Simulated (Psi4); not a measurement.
Polarizability calculation of C3HO

- system: C3HO, multiplicity 2
- method: PBEsol/6-311++G(2d,2p), UKS (Psi4 1.11)

The geometry comes from this level: GFN2-xTB (4 decimals).

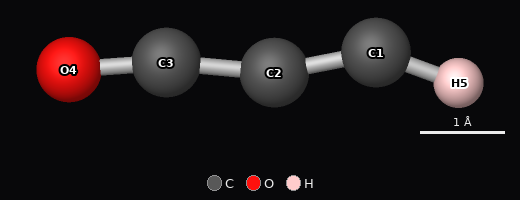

Figure 1. The structure (ball-and-stick view, seen at a tilt; atoms are numbered from 1 in the order of the input).

### The input (job.py)
```python
import psi4
from rdkit import Chem

psi4.set_memory('1600 MB')
psi4.set_num_threads(1)
psi4.set_output_file('c3ho.out', False)

rd = Chem.SDMolSupplier('c3ho.sdf', removeHs=False, sanitize=False)[0]
xyz = rd.GetConformer().GetPositions()
atoms = '\n'.join(f'{a.GetSymbol()} {x:.4f} {y:.4f} {z:.4f}' for a, (x, y, z) in zip(rd.GetAtoms(), xyz))
molecule = psi4.geometry('0 2\n' + atoms + '\nno_reorient\nno_com')

psi4.set_options({
    'basis': '6-311++G(2d,2p)',
    'reference': 'uks',
    'scf_type': 'df',
    'puream': True,
    'soscf': True,
})

e, wfn = psi4.properties("pbesol", properties=['dipole_polarizabilities'], molecule=molecule, return_wfn=True)
print(f'total energy {e:.8f} hartree = {e * 27.211386:.5f} eV')
```

### File c3ho.sdf
```

     RDKit          3D

  5  4  0  0  0  0  0  0  0  0999 V2000
   -0.1534    1.2893   -0.1196 C   0  0  0  0  0  2  0  0  0  0  0  0
    0.0551    0.0570   -0.0435 C   0  0  0  0  0  2  0  0  0  0  0  0
   -0.0947   -1.2098    0.2045 C   0  0  0  0  0  2  0  0  0  0  0  0
   -0.0373   -2.3695    0.3604 O   0  0  0  0  0  1  0  0  0  0  0  0
    0.2303    2.2329   -0.4018 H   0  0  0  0  0  0  0  0  0  0  0  0
  2  1  1  0
  3  2  1  0
  4  3  1  0
  5  1  1  0
M  RAD  4   1   3   2   3   3   3   4   2
M  END
$$$$
```

Run on 1 thread of Intel Xeon @ 2.50GHz (Skylake/Cascade Lake), 16 GiB of memory available, shared host.

Run as:
```bash
python job.py
```

### Log
```
Psi4 1.11 release

   => Loading Basis Set <=

    Name: 6-311++G(2D,2P)
    Role: ORBITAL
    Keyword: BASIS

         ---------------------------------------------------------
                                   SCF
                              UKS Reference
                        1 Threads,   1525 MiB Core
         ---------------------------------------------------------

  ==> Geometry <==

    Molecular point group: c1
    Full point group: C1

    Geometry (in Angstrom), charge = 0, multiplicity = 2:

       Center              X                  Y                   Z               Mass
    ------------   -----------------  -----------------  -----------------  -----------------
         C           -0.153400000000     1.289300000000    -0.119600000000    12.000000000000
         C            0.055100000000     0.057000000000    -0.043500000000    12.000000000000
         C           -0.094700000000    -1.209800000000     0.204500000000    12.000000000000
         O           -0.037300000000    -2.369500000000     0.360400000000    15.994914619570
         H            0.230300000000     2.232900000000    -0.401800000000     1.007825032230

  Running in c1 symmetry.

  Rotational constants: A =     28.94362  B =      0.12465  C =      0.12412 [cm^-1]
  Rotational constants: A = 867707.76608  B =   3736.96988  C =   3721.09725 [MHz]
  Nuclear repulsion =   82.560936430882506

  Charge       = 0
  Multiplicity = 2
  Electrons    = 27
  Nalpha       = 14
  Nbeta        = 13

  ==> Algorithm <==

  SCF Algorithm Type is DF.
  DIIS enabled.
  MOM disabled.
  Fractional occupation disabled.
  Guess Type is SAD.
  Energy threshold   = 1.00e-06
  Density threshold  = 1.00e-06
  Integral threshold = 1.00e-12

  ==> Primary Basis <==

  Basis Set: 6-311++G(2D,2P)
    Blend: 6-311++G(2D,2P)
    Number of shells: 50
    Number of basis functions: 118
    Number of Cartesian functions: 126
    Spherical Harmonics?: true
    Max angular momentum: 2

  ==> DFT Potential <==

   => LibXC <=

    Version 7.1.2

   => Composite Functional: PBE-SOL <=

    Perdew, Burke & Ernzerhof exchange (solids)

    Deriv               =              1
    GGA                 =           TRUE
    Meta                =          FALSE

    Exchange Hybrid     =          FALSE
    MP2 Hybrid          =          FALSE

   => Exchange Functionals <=

    1.0000   XC_GGA_X_PBE_SOL

   => Correlation Functionals <=

    1.0000   XC_GGA_C_PBE_SOL

   => LibXC Density Thresholds  <==

    XC_GGA_C_PBE_SOL:  1.00E-12
    XC_GGA_X_PBE_SOL:  1.00E-15

   => Molecular Quadrature <=

    Radial Scheme          =       TREUTLER
    Pruning Scheme         =           NONE
    Nuclear Scheme         =       TREUTLER

    Blocking Scheme        =         OCTREE
    BS radius alpha        =              1
    Pruning alpha          =              1
    Radial Points          =             75
    Spherical Points       =            302
    Total Points           =         110069
    Total Blocks           =            890
    Max Points             =            256
    Max Functions          =            116
    Weights Tolerance      =       1.00E-15

   => Loading Basis Set <=

    Name: (6-311++G(2D,2P) AUX)
    Role: JKFIT
    Keyword: DF_BASIS_SCF

  ==> Integral Setup <==

  DFHelper Memory: AOs need 0.051 GiB; user supplied 0.813 GiB.
  SCF_SUBTYPE=INCORE selected. In-core MEM_DF algorithm will be used.
  Using in-core AOs.

  ==> MemDFJK: Density-Fitted J/K Matrices <==

    J tasked:                   Yes
    K tasked:                    No
    wK tasked:                   No
    Memory [MiB]:               832
    Algorithm:                 Core
    Schwarz Cutoff:           1E-12
    Mask sparsity (%):       3.0307
    Fitting Condition:        1E-10

   => Auxiliary Basis Set <=

  Basis Set: (6-311++G(2D,2P) AUX)
    Blend: AUG-CC-PVTZ-JKFIT
    Number of shells: 134
    Number of basis functions: 462
    Number of Cartesian functions: 579
    Spherical Harmonics?: true
    Max angular momentum: 4

  Cached 100.0% of DFT collocation blocks in 0.305 [GiB].

  Minimum eigenvalue in the overlap matrix is 8.1504759966E-06.
  Reciprocal condition number of the overlap matrix is 1.1007779870E-06.
    Using symmetric orthogonalization.

  ==> Pre-Iterations <==

  SCF Guess: Superposition of Atomic Densities via on-the-fly atomic UHF (no occupation information).

   -------------------------
    Irrep   Nso     Nmo
   -------------------------
     A        118     118
   -------------------------
    Total     118     118
   -------------------------

  ==> Iterations <==

                           Total Energy        Delta E     RMS |[F,P]|

   @DF-UKS iter SAD:  -188.53550828509523   -1.88536e+02   0.00000e+00
   @DF-UKS iter   1:  -188.78168474760571   -2.46176e-01   6.72397e-03 DIIS/ADIIS
   @DF-UKS iter   2:  -187.96993390760903    8.11751e-01   1.12441e-02 DIIS/ADIIS
   @DF-UKS iter   3:  -188.68639737048562   -7.16463e-01   7.37111e-03 DIIS/ADIIS
   @DF-UKS iter   4:  -189.07984470627889   -3.93447e-01   2.21422e-03 SOKS, nmicro=5
   @DF-UKS iter   5:  -189.11055314765602   -3.07084e-02   1.61705e-04 SOKS, nmicro=5
   @DF-UKS iter   6:  -189.11094126048479   -3.88113e-04   2.55099e-05 SOKS, nmicro=5
   @DF-UKS iter   7:  -189.11094905538425   -7.79490e-06   6.63547e-06 SOKS, nmicro=5
   @DF-UKS iter   8:  -189.11094947365942   -4.18275e-07   1.67942e-06 SOKS, nmicro=5
   @DF-UKS iter   9:  -189.11094950106036   -2.74009e-08   4.39746e-07 SOKS, nmicro=conv
  Energy and wave function converged.

  ==> Post-Iterations <==

   Electrons on quadrature grid:
      Nalpha   =   14.0000002908 ; deviation = 2.908e-07
      Nbeta    =   13.0000002661 ; deviation = 2.661e-07
      Ntotal   =   27.0000005569 ; deviation = 5.569e-07

   @Spin Contamination Metric:   5.240261747E-03
   @S^2 Expected:                7.500000000E-01
   @S^2 Observed:                7.552402617E-01
   @S   Expected:                5.000000000E-01
   @S   Observed:                5.000000000E-01

    Orbital Energies [Eh]
    ---------------------

    Alpha Occupied:

       1A    -18.756481     2A     -9.955717     3A     -9.884422
       4A     -9.870974     5A     -1.039456     6A     -0.749792
       7A     -0.644713     8A     -0.488150     9A     -0.466121
      10A     -0.426344    11A     -0.424275    12A     -0.306262
      13A     -0.303375    14A     -0.162000

    Alpha Virtual:

      15A     -0.141973    16A     -0.015624    17A     -0.000433
      18A      0.030108    19A      0.039244    20A      0.046598
      21A      0.064288    22A      0.065069    23A      0.082820
      24A      0.097413    25A      0.106960    26A      0.112655
      27A      0.124969    28A      0.132677    29A      0.145336
      30A      0.173874    31A      0.190655    32A      0.219084
      33A      0.256975    34A      0.264016    35A      0.285818
      36A      0.294744    37A      0.344653    38A      0.448272
      39A      0.456485    40A      0.460627    41A      0.479634
      42A      0.511339    43A      0.513179    44A      0.517495
      45A      0.551655    46A      0.573011    47A      0.591572
      48A      0.597604    49A      0.622088    50A      0.654994
      51A      0.689671    52A      0.726050    53A      0.734363
      54A      0.794511    55A      0.832723    56A      0.853295
      57A      0.857265    58A      0.888392    59A      0.980514
      60A      1.000904    61A      1.040573    62A      1.056539
      63A      1.064090    64A      1.158092    65A      1.256057
      66A      1.266466    67A      1.344254    68A      1.374572
      69A      1.462060    70A      1.551149    71A      1.562497
      72A      1.610329    73A      1.635722    74A      1.891779
      75A      2.095769    76A      2.121176    77A      2.202080
      78A      2.495450    79A      2.618600    80A      2.646085
      81A      2.752735    82A      2.822207    83A      2.889612
      84A      2.909353    85A      2.941930    86A      3.015773
      87A      3.038436    88A      3.047424    89A      3.098642
      90A      3.122946    91A      3.124714    92A      3.169778
      93A      3.236280    94A      3.277544    95A      3.358499
      96A      3.373992    97A      3.415581    98A      3.461670
      99A      3.616824   100A      3.668613   101A      3.696438
     102A      3.902962   103A      3.906144   104A      4.218387
     105A      4.638669   106A      4.830401   107A      4.903887
     108A      4.947098   109A      5.941739   110A      6.563663
     111A      6.564793   112A      6.958754   113A      6.961366
     114A      7.078859   115A     23.412879   116A     23.981681
     117A     24.432978   118A     49.738876

    Beta Occupied:

       1A    -18.751855     2A     -9.951126     3A     -9.876602
       4A     -9.871273     5A     -1.031770     6A     -0.740578
       7A     -0.630326     8A     -0.478932     9A     -0.458480
      10A     -0.421510    11A     -0.403396    12A     -0.298070
      13A     -0.283316

    Beta Virtual:

      14A     -0.130662    15A     -0.123076    16A     -0.009076
      17A      0.007372    18A      0.039888    19A      0.042381
      20A      0.051867    21A      0.069095    22A      0.070521
      23A      0.095658    24A      0.101799    25A      0.112831
      26A      0.119877    27A      0.128850    28A      0.134936
      29A      0.152603    30A      0.179775    31A      0.195818
      32A      0.225264    33A      0.258177    34A      0.268425
      35A      0.290562    36A      0.297964    37A      0.353137
      38A      0.465145    39A      0.466653    40A      0.474203
      41A      0.486825    42A      0.515979    43A      0.519637
      44A      0.523404    45A      0.567834    46A      0.578288
      47A      0.609009    48A      0.612937    49A      0.637083
      50A      0.667932    51A      0.695483    52A      0.730441
      53A      0.742545    54A      0.803969    55A      0.844069
      56A      0.861357    57A      0.868916    58A      0.898370
      59A      0.985108    60A      1.009326    61A      1.043623
      62A      1.065849    63A      1.074313    64A      1.169433
      65A      1.265690    66A      1.283492    67A      1.358403
      68A      1.380354    69A      1.471723    70A      1.564917
      71A      1.571543    72A      1.618075    73A      1.653915
      74A      1.900778    75A      2.104958    76A      2.124574
      77A      2.215740    78A      2.502944    79A      2.628528
      80A      2.655668    81A      2.778185    82A      2.830219
      83A      2.897576    84A      2.909663    85A      2.973053
      86A      3.028388    87A      3.054741    88A      3.066851
      89A      3.112299    90A      3.140339    91A      3.148882
      92A      3.190585    93A      3.258542    94A      3.306714
      95A      3.370276    96A      3.390698    97A      3.420763
      98A      3.472465    99A      3.627157   100A      3.673935
     101A      3.707306   102A      3.909275   103A      3.915708
     104A      4.226812   105A      4.651516   106A      4.842789
     107A      4.908374   108A      4.967818   109A      5.948537
     110A      6.582562   111A      6.583280   112A      6.962340
     113A      6.980297   114A      7.087519   115A     23.417120
     116A     23.990312   117A     24.437735   118A     49.744778

    Final Occupation by Irrep:
              A
    DOCC [    13 ]
    SOCC [     1 ]
    NA   [    14 ]
    NB   [    13 ]

  @DF-UKS Final Energy:  -189.11094950106036

   => Energetics <=

    Nuclear Repulsion Energy =             82.5609364308825064
    One-Electron Energy =                -419.7439114725932541
    Two-Electron Energy =                 172.1964574334212159
    DFT Exchange-Correlation Energy =     -24.1244318927708328
    Empirical Dispersion Energy =           0.0000000000000000
    VV10 Nonlocal Energy =                  0.0000000000000000
    Total Energy =                       -189.1109495010603609

  UHF NO Occupations:
  HONO-2 :   12  A 1.9994166
  HONO-1 :   13  A 1.9982946
  HONO-0 :   14  A 1.0000000
  LUNO+0 :   15  A 0.0017054
  LUNO+1 :   16  A 0.0005834
  LUNO+2 :   17  A 0.0001165
  LUNO+3 :   18  A 0.0000978

Computation Completed

Properties will be evaluated at   0.000000,   0.000000,   0.000000 [a0]

Properties computed using the PBESOL density matrix

 Multipole Moments:

 ------------------------------------------------------------------------------------
     Multipole            Electronic (a.u.)      Nuclear  (a.u.)        Total (a.u.)
 ------------------------------------------------------------------------------------

 L = 1.  Multiply by 2.5417464519 to convert [e a0] to [Debye]
 Dipole X            :          2.4889225           -2.3169932            0.1719293
 Dipole Y            :         30.6569325          -30.0543933            0.6025392
 Dipole Z            :         -5.3158642            5.1585744           -0.1572898
 Magnitude           :                                                    0.6460288

 ------------------------------------------------------------------------------------

         ---------------------------------------------------------
                       CPSCF Linear Response Solver
         ---------------------------------------------------------

   ==> Requested Responses <==

    Dipole polarizabilities

   ==> Coupled-Perturbed UKS Solver <==

    Maxiter             =         100
    Convergence         =   1.000E-06
    Number of equations =           6
   -----------------------------------------------------
     Iter   Residual RMS      Max RMS  Remain  Time [s]
   -----------------------------------------------------
    Guess      3.877e+00    5.819e+00       3         2
        1      1.535e+00    1.768e+00       3         4
        2      5.086e-01    5.777e-01       3         7
        3      2.264e-01    2.917e-01       3         9
        4      7.845e-02    1.125e-01       3        12
        5      2.966e-02    3.593e-02       3        14
        6      1.078e-02    1.223e-02       3        16
        7      5.607e-03    6.094e-03       3        19
        8      1.392e-03    1.698e-03       3        21
        9      4.416e-04    5.484e-04       3        24
       10      1.601e-04    1.971e-04       3        26
       11      2.887e-05    3.442e-05       3        28
       12      8.323e-06    1.035e-05       3        31
       13      2.588e-06    3.251e-06       3        33
       14      7.612e-07    8.485e-07       0        35
   -----------------------------------------------------

    Solver has converged.

   ==> Response Properties <==

    => Dipole polarizabilities <=

              X          Y          Z
    ----- ---------- ---------- ----------
      X     24.41022   -1.97479   -0.69846
      Y     -1.97480   74.68288   -6.63666
      Z     -0.69846   -6.63666   23.27811

	total time  =         77 seconds =       1.28 minutes
```

### Standard output
```
total energy -189.11094950 hartree = -5145.97104 eV
```

### Key numbers

```tsv
quantity	value
outcome	converged
total energy	−189.110950 hartree
basis functions	118
⟨S²⟩	0.755
dipole moment	1.64 D
wall time	80 s
peak memory	0.6 GiB
```

### Remarks

Settings chosen away from the usual ones: puream set to true; soscf set to true.
